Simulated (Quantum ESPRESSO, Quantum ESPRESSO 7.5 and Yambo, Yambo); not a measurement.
**Converging GW for CdCl2 (1T monolayer) in Yambo**

What does each rung of G0W0 on CdCl2 (1T monolayer) buy?

Main program and level: Quantum ESPRESSO 7.5 and Yambo 5.3.0; PBE and many-body steps on it, plane waves.

### Step 1. The starting structure

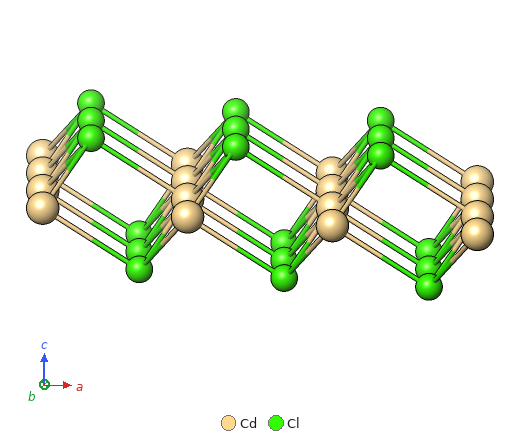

The starting structure, seen nearly edge on (cadmium orange, chlorine green). 3×3×1 cells are drawn. Some periodic images of atoms are drawn too.

The cell holds 3 atoms: 1 Cd and 2 Cl. Its edges and angles: a = 3.905 Å, b = 3.905 Å, c = 15.000 Å, α = 90.0°, β = 90.0°, γ = 120.0°. Vacuum lies along c.

The structure was relaxed with PBE. The runs that relaxed it are not among those shown.

### Step 2. Empty states on the mesh, 6×6×1 mesh, 280 bands

This step: Quantum ESPRESSO 7.5; DFT, PBE, plane waves, norm-conserving pseudopotentials.

The sums over transitions need many empty states on a uniform mesh; this step solves for them.

The input, pw.in:

```
&control
  calculation = 'nscf'
  prefix = 'x'
  outdir = 'o'
  pseudo_dir = 'pseudo'
/
&system
  ibrav = 0
  nat = 3
  ntyp = 2
  ecutwfc = 94.0
  nbnd = 280
  force_symmorphic = .true.
/
&electrons
  conv_thr = 1e-9
  electron_maxstep = 80
  diago_full_acc = .true.
  diago_thr_init = 5e-6
/
ATOMIC_SPECIES
  Cd 112.41 Cd.upf
  Cl 35.45 Cl.upf
CELL_PARAMETERS angstrom
  3.9047437876 0.0000000001 0.0000000000
  -1.9523718939 3.3816073153 0.0000000000
  0.0000000000 0.0000000000 15.0000000000
ATOMIC_POSITIONS crystal
  Cd 0.0000000000 0.0000000000 0.5000000000
  Cl 0.3333333333 0.6666666667 0.5957661243
  Cl 0.6666666667 0.3333333333 0.4042338757
K_POINTS automatic
  6 6 1 0 0 0
```

Run with:

```console
$ OMP_NUM_THREADS=1 mpirun -n 4 pw.x -nk 4 -in pw.in > pw.out
```

What it wrote:

```text
Program PWSCF v.7.5 starts

     This program is part of the open-source Quantum ESPRESSO suite
     for quantum simulation of materials; please cite
         "P. Giannozzi et al., J. Phys.:Condens. Matter 21 395502 (2009);
         "P. Giannozzi et al., J. Phys.:Condens. Matter 29 465901 (2017);
         "P. Giannozzi et al., J. Chem. Phys. 152 154105 (2020);
     in publications or presentations arising from this work. More details at

     Atomic positions and unit cell read from directory:
     o/x.save/

     Message from routine setup:
[...]
k =-0.0000 0.3849 0.0000 ( 20584 PWs)   bands (ev):

[...]
[... 23 further rows ...]
    66.5505  66.5572  66.9206  67.1131  67.1269  67.5660  67.5956  67.6653
    68.0042  68.0346  68.3075  68.5488  68.6272  68.9021  68.9467  68.9663

          k = 0.0000-0.5774 0.0000 ( 20568 PWs)   bands (ev):

     [... further k-points ...]

     highest occupied, lowest unoccupied level (ev):    -3.5903    0.3131

     XML data file, pseudopotentials, collected wavefunctions

=------------------------------------------------------------------------------=
   JOB DONE.
=------------------------------------------------------------------------------=
```

It took 3 min on 4 MPI ranks of Arm Neoverse V1, shared host; peak memory 2.2 GiB; 12 min of CPU time.

This step gave:

```
gap                                                           : 3.903 eV
k of the valence top                                          : 0, 0, 0
k of the conduction bottom                                    : 0, 0, 0
least direct gap                                              : 3.903 eV
k points computed                                             : 7
lowest point of the top converged band, above the valence top : 70.5455 eV
```

On this mesh the gap is 3.903 eV.

The density comes from a self-consistent run that is not shown.

### Step 3. Conversion and set-up

This step: Yambo 5.3.0; conversion and set-up on PBE, plane waves, norm-conserving pseudopotentials.

The states are converted to the many-body program's format and the q mesh is built.

Run with:

```console
$ (cd o/x.save; p2y > p2y.log; mv SAVE ../..); yambo > setup.log
```

What it wrote:

```text
 Yambo, version 5.3.0

 [02] CORE Variables Setup
 =========================

  [02.01] Unit cells
  ==================

  Cell kind             :  HCP
  Atoms in the cell     :  Cd  Cl
  number of Cd atoms    :  1
  number of Cl atoms    :  2

  List of atomic masses
  Mass of Cd    :  112.4100
  Mass of Cl    :  35.45000

  List of atomic coordinates    : [cc]
  Cd1       :   0.00000   0.00000  14.17295  order 1
  Cl1       : -0.49493E-09   4.2602       16.888      order 2
  Cl2       :   3.68945   2.13010  11.45837  order 3

[...]
BZ  Q-points                                      :   36

 K/Q-points units:
 rlu = crystal or reduced units; cc = cartesian coordinates; iku = interal k-units

 Q [1]          [rlu]:  0.000000  0.000000  0.000000
 Q [2]          [rlu]: -0.19982E-16  0.16667       0.0000
 Q [3]          [rlu]: -0.39965E-16  0.33333       0.0000
 Q [4]          [rlu]:  0.59947E-16 -0.50000       0.0000
 Q [5]          [rlu]:  0.166667  0.166667  0.000000
 Q [6]          [rlu]:  0.166667  0.333333  0.000000
 Q [7]          [rlu]:  0.333333  0.333333  0.000000

  [03.01] X indexes
  =================

   [03.01.01] Sigma indexes
   ========================

 [06] Game Over & Game summary
```

### Step 4. 71 bands, 95.2 eV

Now the one-shot GW correction: screening in the RPA, then the self-energy of the levels asked for.

This step: G0W0 on PBE, plane waves, norm-conserving pseudopotentials.

The input, gw1.in:

```
HF_and_locXC
gw0
dyson
ppa
em1d
rim_cut
rim_w
RandQpts= 3000000
RandGvec= 100 RL
CUTGeo= "slab z"
RandGvecW= 9 RL
EXXRLvcs= 94 Ry
VXCRLvcs= 376 Ry
Chimod= "HARTREE"
% BndsRnXp
 1 | 71 |
%
NGsBlkXp= 7 Ry
% LongDrXp
 1 | 1 | 0 |
%
% GbndRnge
 1 | 71 |
%
DysSolver= "n"
ExtendOut
PPAPntXp= 27.21138 eV
% QPkrange
 1 | 1 | 16 | 19 |
%
```

Run with:

```console
$ OMP_NUM_THREADS=1 mpirun -n 4 yambo -F gw1.in -J gw1 -C gw1 > gw1.log
```

What it wrote:

```text
 Yambo, version 5.3.0

 [02] CORE Variables Setup
 =========================

  [... cell, symmetries and grids as in the set-up ...]

  [02.05] Energies & Occupations
  ==============================

  [X] === General ===
  [X] Electronic Temperature                        :  0.000000  0.000000 [eV K]
  [X] Bosonic    Temperature                        :  0.000000  0.000000 [eV K]
  [X] Finite Temperature mode                       : no
  [X] El. density                                   :  0.17166E+24 [cm-3]
  [X] Fermi Level                                   : -3.590324 [eV]

  [X] === Gaps and Widths ===
  [X] Conduction Band Min                           :  3.903396 [eV]
  [X] Valence Band Max                              :  0.000000 [eV]
  [X] Filled Bands                                  :  17
  [X] Empty Bands                                   :   18  280
  [X] Direct Gap                                    :  3.903396 [eV]
  [X] Direct Gap localized at k                     :  1
  [X] Indirect Gap                                  :  3.903396 [eV]
  [X] Indirect Gap between kpts                     :  1  1
  [X] Last valence band width                       :  0.214934 [eV]
  [X] 1st conduction band width                     :  1.400817 [eV]

 [03] Transferred momenta grid and indexing
 ==========================================

 IBZ Q-points                                      :   7
 BZ  Q-points                                      :   36

 K/Q-points units:
 rlu = crystal or reduced units; cc = cartesian coordinates; iku = interal k-units

 Q [1]          [rlu]:  0.000000  0.000000  0.000000
 Q [2]          [rlu]: -0.19982E-16  0.16667       0.0000
 Q [3]          [rlu]: -0.39965E-16  0.33333       0.0000
 Q [4]          [rlu]:  0.59947E-16 -0.50000       0.0000
 Q [5]          [rlu]:  0.166667  0.166667  0.000000
 Q [6]          [rlu]:  0.166667  0.333333  0.000000
 Q [7]          [rlu]:  0.333333  0.333333  0.000000

 [04] Coloumb potential Random Integration (RIM)
 ===============================================

 Performing RIM of v_slab

  [04.01] RIM initialization
  ==========================

  * Diagonal components only detected *

  8 x (sBL volume)        :  0.041240 [a.u.]
  sBZ random points       :  3000000
  Points outside the sBZ  :  24000829
  RL volume               :  0.185582 [a.u.]
  Integrated volume       :  0.185576 [a.u.]

  [04.02] RIM integrals
  =====================

  Gamma point sphere radius             :  0.038478 [a.u.]
  Points outside the sphere             :  2398884
  [Int_sBZ(q=0) 1/q^2]*(Vol_sBZ)^(-1/3) =:  7.481087
                                 should be <:  7.795600

  Summary of Coulomb integrals for non-metallic bands |Q|[au] RIM/Bare

  Q [1] 0.100000E-4 0.959655 * Q [2] 0.163873 0.993951
  Q [5] 0.283836 1.023601 * Q [3] 0.327745 1.022738
  Q [6] 0.433566 1.017396 * Q [4] 0.491618 1.014567
  Q [7] 0.567672 1.011260
  Non-periodic chartesian directions : none
  Optical renormalization            :  28.34589 [au]
  Polarizability dimension           : length

 [05] Coloumb potential CutOffslab
 =================================

 Cut directionsZ
 Slab Cutoff:Z
 Symmetry test passed : yes

 [06] Dipoles
 ============

  [06.01] Setup: observables and procedures
  =========================================

  [WARNING] [x,Vnl] slows the Dipoles computation. To neglect it rename the ns.kb_pp file

 [07] Dynamic Dielectric Matrix (PPA)
 ====================================

 [WR./gw1//ndb.pp]---------------------------------------------------------------
  Brillouin Zone Q/K grids (IBZ/BZ)                :    7   36    7   36
  RL vectors                                       :  24237 [WF]
  Coulomb cutoff potential                         : slab z
  Electronic Temperature                           :  0.000000 [K]
  Bosonic    Temperature                           :  0.000000 [K]
  PPA    diel. fun.  energies                      : Perdew, Burke & Ernzerhof(X)+Perdew, Burke & Ernzerhof(C)
  wavefunctions                                    : Perdew, Burke & Ernzerhof(X)+Perdew, Burke & Ernzerhof(C)
  Global Gauge                                     : length
  X matrix size                                    :   437
  X band range                                     :    1   71
  X e/h energy range                               : -1.000000 -1.000000 [eV]
  X Time ordering                                  : R
  X Hxc Kernel                                     : HARTREE
  X Drude frequency                                :  0.000000  0.000000
  X poles                                          :  100.0000 [o/o]
  RL vectors in the sum                            :  24237
  [r,Vnl] included                                 : yes
  Field direction                                  :  0.707107E-5  0.707107E-5   0.00000
  BZ energy Double Grid                            : no
  BZ energy DbGd points                            : 0
  BZ Q point size factor                           : -1.000000
  X Optical Averaged directions                    : none

 [08] Local Exchange-Correlation + Non-Local Fock
 ================================================

 [VXC] Plane waves :  164551
 [EXS] Plane waves :  20607

 QP @ state[ 1 ] K range:  1  1
 QP @ state[ 1 ] b range:  16  19

 [xc] Functional : Perdew, Burke & Ernzerhof(X)+Perdew, Burke & Ernzerhof(C)
 [xc] LIBXC used to calculate xc functional
  PP Number of Atomic Species                      :  2
  NLCC RL compoments                               :  164551
  PP Number of Atomic Species                      :  2
  NLCC RL compoments                               :  164551

 [xc] E_xc :  -21.15709 [Ha]
      E_xc :  -42.31419 [Ry]

  Local XC kind (lXC) : Perdew, Burke & Ernzerhof(X)+Perdew, Burke & Ernzerhof(C)
  Non-Local XC kind (nlXC) : Hartree-Fock

  Corrections @ K [1] :  [eV]
 <16|nlXC|16> = -20.33684 -0.40962E-17 <16|lXC|16> = -16.08492 -0.94515E-32
 <17|nlXC|17> = -20.33684  0.10497E-16 <17|lXC|17> = -16.08492  0.37763E-15
 <18|nlXC|18> = -7.471636 -0.18808E-18 <18|lXC|18> = -11.55464  0.83765E-27
 <19|nlXC|19> = -4.500408 -0.14342E-17 <19|lXC|19> = -8.551510  0.94408E-16

 [09] Dyson equation: Newton solver
 ==================================

  [09.01] RIM-W interpolation
  ===========================

  [WARNING] RIM-W works only for 2D semiconductors with slab cutoff
  Found compatible q grid: 2D
  q_min[ 1 ]:  0.16667      0.13143E-11   0.0000     [rlu]
   0.166667  0.083333  0.000000 [iku]
  q_min[ 2 ]:  0.19982E-16  0.16667       0.0000     [rlu]
  -0.49286E-11  0.16667       0.0000     [iku]
  G-vectors :   9
  G-vectors loaded:   61
  Number of interpolated frequencies:  2

  Evaluating coefficients q = 0
  Evaluating coefficients q = 0

  [09.02] RIM-W integrals
  =======================

  8 x (sBL volume)        :  0.041240 [a.u.]
  sBZ random points       :  3000000
  Points outside the sBZ  :  24000829
  RL volume               :  0.185582 [a.u.]
  Integrated volume       :  0.185576 [a.u.]

  [09.03] RIM integrals
  =====================

  Comparison between head Wc = W - v averages: < Wc > [au] RIM-W/RIM

   < -Wc [Q = 1] > 0.148737E-1 0.859968E-5 * < -Wc [Q = 2] > 0.003564 0.003436
   < -Wc [Q = 3] > 0.737536E-3 0.726285E-3 * < -Wc [Q = 4] > 0.262920E-3 0.260389E-3
   < -Wc [Q = 5] > 0.001048 0.001030 * < -Wc [Q = 6] > 0.368233E-3 0.364886E-3
   < -Wc [Q = 7] > 0.182829E-3 0.182042E-3

  Comparison between head Wc = W - v averages: < Wc > [au] RIM-W/RIM

   < -Wc [G = 1,G`=0] > 0.148737E-1 0.859968E-5 * < -Wc [G = 2,G`=0] >-0.001306 0.000000
   < -Wc [G = 3,G`=0] >-0.001306 0.000000 * < -Wc [G = 4,G`=0] > 0.202912E-4  0.00000
   < -Wc [G = 5,G`=0] > 0.202963E-4  0.00000 * < -Wc [G = 6,G`=0] > 0.781391E-4  0.00000
   < -Wc [G = 7,G`=0] > 0.781342E-4  0.00000 * < -Wc [G = 8,G`=0] >-0.199967E-4  0.00000
   < -Wc [G = 9,G`=0] >-0.199965E-4  0.00000

 [10] G0W0 (W PPA)
 =================

 [  GW  ] Bands range     :    1   71
 [GW/PPA] G damping       :  0.100000 [eV]

 QP @ state[ 1 ] K range:  1  1
 QP @ state[ 1 ] b range:  16  19

  Sc/G bands                                       :    1   71
  Sc/G damping                                     :  0.100000 ev
  Sc bands terminator                              : no
  Sx RL components                                 :  20607

  QP @ state[ 1 ] K range                          :  1  1
  QP @ state[ 1 ] b range                          :  16  19
  GF energies kind                                 : Perdew, Burke & Ernzerhof(X)+Perdew, Burke & Ernzerhof(C)
  GF WF`s kind                                     : Perdew, Burke & Ernzerhof(X)+Perdew, Burke & Ernzerhof(C)
  Xs energies kind                                 : Perdew, Burke & Ernzerhof(X)+Perdew, Burke & Ernzerhof(C)
  Xs WF`s kind                                     : Perdew, Burke & Ernzerhof(X)+Perdew, Burke & Ernzerhof(C)

 [14] Game Over & Game summary
```

This step gave:

* G0W0 gap on the points computed: 6.921 eV
* starting gap on the mesh: 3.903 eV
* k of the valence top: 0, 0, 0
* k of the conduction bottom: 0, 0, 0
* least direct G0W0 gap on the computed points: 6.921 eV
* Z at the valence top: 0.8049
* Z at the conduction bottom: 0.8508

The gap on the mesh goes from 3.90 eV to 6.92 eV, a correction of +3.02 eV.

(Continued in part 2 of 2.)

[Paths, hosts, dates, memory and timing lines, banners, echoed tables and standing remarks are left out of the program output.]

[Logs are printed without paths, hosts, clocks, repeated set-up lines and the standing remarks that a program may print on its own settings, such as how far it seeks lower states.]

[Runs of the session that timed out or met a known fault of the program may be left out.]

[Hosts, paths, dates, database ids (printed as entryN), source tags and the programs' standing remarks are cut or masked in the printed files.]
